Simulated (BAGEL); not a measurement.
# SiNH3ClF (SMILES N[SiH](F)Cl) at HF/3-21G (density fitting with qzvpp-jkfit)

What is the vertical singlet–triplet gap of SiNH3ClF at HF/3-21G (density fitting with qzvpp-jkfit)? 

The results are computed with BAGEL 1.2.2.

1 further run of the same task is left out (it didn't finish).

## (1) The structure to begin with

SiNH3ClF: 7 atoms, total charge 0, spin state singlet. As SMILES, `N[SiH](F)Cl`. Geometry: relaxed at PBE0-D4/def2-TZVP. This is one conformer, not always the lowest.

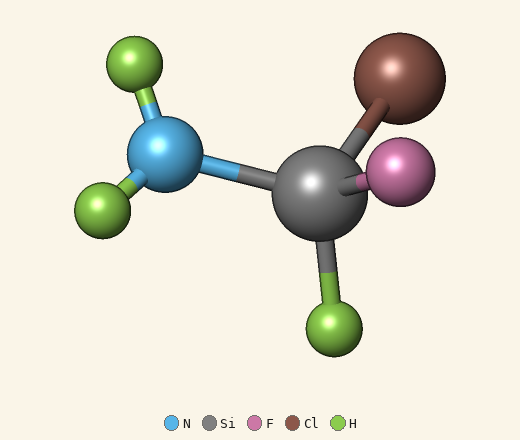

The structure, seen from a chosen angle (nitrogen blue, silicon grey, fluorine pink, chlorine brown, hydrogen green).

## (2) The energy at HF/3-21G (density fitting with qzvpp-jkfit)

The input, hf.json:

```json
{ "bagel": [

{
  "title": "molecule",
  "basis": "3-21g",
  "df_basis": "qzvpp-jkfit",
  "angstrom": "true",
  "geometry": [
    { "atom": "N", "xyz": [   -0.717200,   -0.734700,   -0.309900 ] },
    { "atom": "Si", "xyz": [    0.501500,    0.342900,    0.130400 ] },
    { "atom": "F", "xyz": [    0.745100,    0.460300,    1.700700 ] },
    { "atom": "Cl", "xyz": [   -0.054300,    2.205200,   -0.486900 ] },
    { "atom": "H", "xyz": [   -1.691000,   -0.482900,   -0.285700 ] },
    { "atom": "H", "xyz": [   -0.573900,   -1.730700,   -0.293500 ] },
    { "atom": "H", "xyz": [    1.789800,   -0.060200,   -0.455100 ] }
  ]
},
{ "title": "hf" },
{ "title": "print", "file": "orbitals.molden", "orbitals": "true" }

]}
```

Started as:

```console
$ BAGEL_NUM_THREADS=1 BAGEL hf.json > hf.out
```

The log of the run:

```text
* using 1 threads per process

  ===============================================================
  ===============================================================

  *** Geometry ***

  { "atom" : "N", "xyz" : [     -1.355312,     -1.388382,     -0.585626 ] },
  { "atom" : "Si", "xyz" : [      0.947698,      0.647987,      0.246420 ] },
  { "atom" : "F", "xyz" : [      1.408035,      0.869841,      3.213857 ] },
  { "atom" : "Cl", "xyz" : [     -0.102612,      4.167224,     -0.920108 ] },
  { "atom" : "H", "xyz" : [     -3.195527,     -0.912549,     -0.539895 ] },
  { "atom" : "H", "xyz" : [     -1.084514,     -3.270549,     -0.554635 ] },
  { "atom" : "H", "xyz" : [      3.382232,     -0.113762,     -0.860014 ] },

  Number of auxiliary basis functions:      464

  Since a DF basis is specified, we compute 2- and 3-index integrals:
    o Being stored without compression. Storage requirement is 0.009 GB

  Number of basis functions:       50
  Number of electrons      :       50

    * METHOD: MOLECULE                             0.15

  *** RHF ***

  === Nuclear Repulsion ===
   228.9084538153

      * DIIS with orbital gradients will be used.

  === RHF iteration (3-21g) ===
      0       -899.47696596          0.02658546           0.04
      1       -899.59212519          0.01376252           0.04
      2       -899.62538910          0.00103527           0.04
      3       -899.62580513          0.00031453           0.04
      4       -899.62584093          0.00007308           0.04
      5       -899.62584347          0.00002540           0.04
      6       -899.62584381          0.00000898           0.04
      7       -899.62584386          0.00000161           0.04
      8       -899.62584387          0.00000074           0.04
      9       -899.62584387          0.00000020           0.04
     10       -899.62584387          0.00000006           0.04
     11       -899.62584387          0.00000002           0.04
     12       -899.62584387          0.00000001           0.04
    * SCF iteration converged.

    * Permanent dipole moment:
           (    0.275297,     1.378691,     0.241582) a.u.

    * METHOD: HF                                   0.63

    * METHOD: PRINT                                0.00

  ===============================================================
```

Run time: 0.95 s. Hardware: 1 thread of Arm Neoverse V2, shared host.

## (3) The triplet at the same level

The input, hf.json:

```json
{ "bagel": [

{
  "title": "molecule",
  "basis": "3-21g",
  "df_basis": "qzvpp-jkfit",
  "angstrom": true,
  "geometry": [
    { "atom": "N", "xyz": [      -0.717200,      -0.734700,      -0.309900 ] },
    { "atom": "Si", "xyz": [       0.501500,       0.342900,       0.130400 ] },
    { "atom": "F", "xyz": [       0.745100,       0.460300,       1.700700 ] },
    { "atom": "Cl", "xyz": [      -0.054300,       2.205200,      -0.486900 ] },
    { "atom": "H", "xyz": [      -1.691000,      -0.482900,      -0.285700 ] },
    { "atom": "H", "xyz": [      -0.573900,      -1.730700,      -0.293500 ] },
    { "atom": "H", "xyz": [       1.789800,      -0.060200,      -0.455100 ] }
  ]
},

{
  "title": "uhf",
  "nopen": 2
},

{
  "title": "print",
  "file": "orbitals.molden",
  "orbitals": true
}

]}
```

Started as:

```console
$ BAGEL_NUM_THREADS=1 BAGEL hf.json > hf.out
```

The log of the run:

```text
* using 1 threads per process

  ===============================================================
  ===============================================================

  *** Geometry ***

  { "atom" : "N", "xyz" : [     -1.355312,     -1.388382,     -0.585626 ] },
  { "atom" : "Si", "xyz" : [      0.947698,      0.647987,      0.246420 ] },
  { "atom" : "F", "xyz" : [      1.408035,      0.869841,      3.213857 ] },
  { "atom" : "Cl", "xyz" : [     -0.102612,      4.167224,     -0.920108 ] },
  { "atom" : "H", "xyz" : [     -3.195527,     -0.912549,     -0.539895 ] },
  { "atom" : "H", "xyz" : [     -1.084514,     -3.270549,     -0.554635 ] },
  { "atom" : "H", "xyz" : [      3.382232,     -0.113762,     -0.860014 ] },

  Number of auxiliary basis functions:      464

  Since a DF basis is specified, we compute 2- and 3-index integrals:
    o Being stored without compression. Storage requirement is 0.009 GB

  Number of basis functions:       50
  Number of electrons      :       50

    * METHOD: MOLECULE                             0.15

  *** Open-shell HF ***

  === Nuclear Repulsion ===
   228.9084538153

      * DIIS with orbital gradients will be used.

  === UHF iteration (3-21g) ===
      0       -899.17697442          0.04255173           0.08
      1       -899.29825514          0.02503289           0.08
      2       -899.33102408          0.01433057           0.08
      3       -899.34325852          0.00230533           0.08
      4       -899.34683201          0.00126076           0.08
      5       -899.34837784          0.00075550           0.08
      6       -899.34930234          0.00035911           0.08
      7       -899.34957997          0.00016864           0.08
      8       -899.34968161          0.00012657           0.08
      9       -899.34975176          0.00009644           0.08
     10       -899.34980065          0.00006742           0.08
     11       -899.34982415          0.00004366           0.08
     12       -899.34983508          0.00002756           0.08
     13       -899.34983610          0.00001650           0.08
     14       -899.34983750          0.00000854           0.08
     15       -899.34983784          0.00000461           0.08
     16       -899.34983794          0.00000252           0.08
     17       -899.34983796          0.00000166           0.08
     18       -899.34983796          0.00000088           0.08
     19       -899.34983797          0.00000047           0.08
     20       -899.34983797          0.00000034           0.08
     21       -899.34983797          0.00000022           0.08
     22       -899.34983797          0.00000012           0.08
     23       -899.34983797          0.00000007           0.08
     24       -899.34983797          0.00000004           0.08
     25       -899.34983797          0.00000002           0.08
     26       -899.34983797          0.00000001           0.08
     27       -899.34983797          0.00000001           0.08
    * SCF iteration converged.

    * S^2 (UHF) is 2.0040

    * Permanent dipole moment:
           (    0.301781,     1.048786,     0.607436) a.u.

    * METHOD: UHF                                  2.40

    * METHOD: PRINT                                0.00

  ===============================================================
```

Wall time 2.7 s (1 thread of Arm Neoverse V2, shared host).

## (4) Outcome

Level: HF/3-21G (density fitting with qzvpp-jkfit).

| quantity | value |
| --- | --- |
| singlet: total energy | -899.62584 Eh |
| singlet: dipole moment | 3.63 D |
| singlet: HOMO energy | -12.07 eV |
| singlet: LUMO energy | 4.82 eV |
| singlet: HOMO–LUMO gap | 16.89 eV |
| triplet: total energy | -899.34984 Eh |
| triplet: dipole moment | 3.17 D |
| triplet: ⟨S²⟩ | 2.004 |
| vertical energy of the triplet above the singlet | 7.511 eV |

In words: At this shape the triplet lies 7.51 eV (725 kJ/mol) above the singlet.
